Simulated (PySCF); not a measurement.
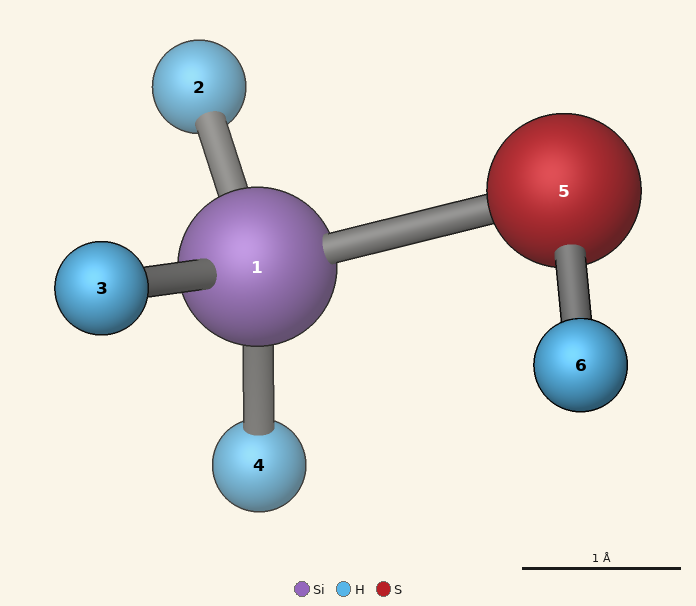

Orthographic view. Depth is shown by fading: the farther an atom, the more it takes the colour of the background. Computed geometry: PBE0-D4/def2-TZVP optimisation. No frequency run is at hand to confirm it as a minimum.

Write a Z-matrix (Å, degrees) in the order of the atom numbers, with these reference atoms: 2 to 1; 3 to 1, 2; 4 to 1, 2, 3; 5 to 1, 2, 4; 6 to 5, 1, 2.

```
Si 
H    1   1.482
H    1   1.485   2   110.0
H    1   1.485   2   109.9   3   119.7
S    1   2.137   2   104.9   4   120.2
H    5   1.344   1    94.7   2   178.5
```

The PBE0-D4/def2-TZVP relaxation behind this (6 atoms in its input) took 20 s of wall time on 4 threads of Intel Xeon at 2.5 GHz. The host was shared with other jobs.
